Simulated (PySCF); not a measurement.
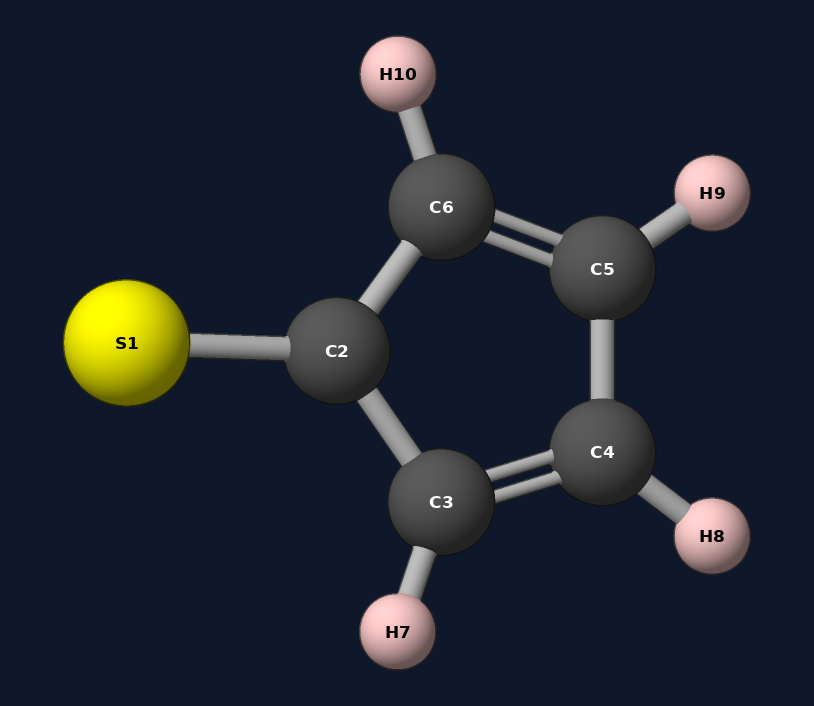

The questions are on Mulliken spin populations. The species has charge −1 and is a spin doublet. The geometry was computed by an optimisation with GFN2-xTB. No frequency run is at hand to confirm it as a minimum. Properties computed with UKS B3LYP, pcH-1 on C H S, non-relativistic (PySCF 2.14.0).

List the Mulliken spin populations.

| atom | value (e) |
| --- | --- |
| S1 | 0.48 |
| C2 | 0.17 |
| C3 | 0.05 |
| C4 | 0.14 |
| C5 | 0.14 |
| C6 | 0.05 |
| H7 | 0.00 |
| H8 | −0.01 |
| H9 | −0.01 |
| H10 | 0.00 |

The run warned: orbitally degenerate or nearly so: second-order g, spin-orbit hyperfine and D do not apply.

Mulliken values depend strongly on the basis set.

Cost: the PySCF run behind this (10 atoms in its input) took 22 s of wall time on one thread of AMD EPYC 7B13, with a peak memory of 0.69 GiB. The host was shared with other jobs, which can slow a run.
